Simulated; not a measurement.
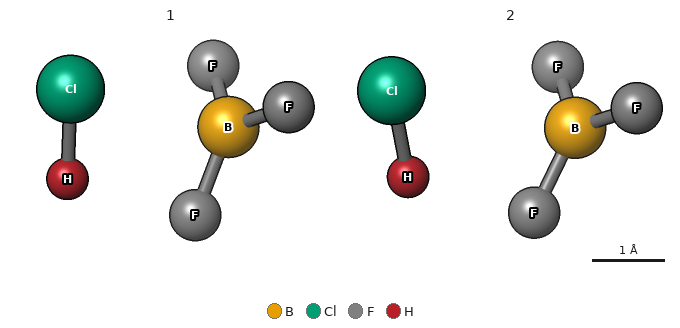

Two geometries of BHClF$_{3}$, drawn at one scale. One is the start of a relaxation, the other its converged end. A ball-and-stick model, seen at a tilt.

Level of theory: RKS LDA/def2-SVP. Set-up: no spin polarisation; force threshold 0.03 eV/Å; at most 50 steps.

**Which of the two is the end point?**

Structure 1 is the relaxed one. The run was meant to prepare an end point of a later path (reaction) calculation, from a guessed geometry; whether the relaxed structure still is that end point isn't judged here. After 6 accepted moves (7 points after the start) the energy has fallen by 1.40 kcal/mol. The largest force component goes from 0.9 to 0.0056 eV/Å. The line search rejected the trial step at point 2 of the run, counted from 0. The Cl atom moves most after the best rigid fit: 0.30 Å. Largest moves by element: Cl 0.30 Å, F 0.13 Å, B 0.11 Å, H 0.05 Å. Some distances before and after: B–Cl 3.054 → 2.656 Å, Cl–H 1.339 → 1.304 Å, B–F 1.306 → 1.310 Å, B–F 1.321 → 1.326 Å.

The LDA/def2-SVP relaxation behind this (6 atoms in its input) took 10 s of wall time on one thread of Arm Neoverse V2, with a peak memory of 0.13 GiB. Command: `dft run input.yaml --threads 1 --pin off --max-ram 2048MiB --backend cpu --events-out ev --progress --plain --runs-dir out`. The host was shared with other jobs. The program was a development build.
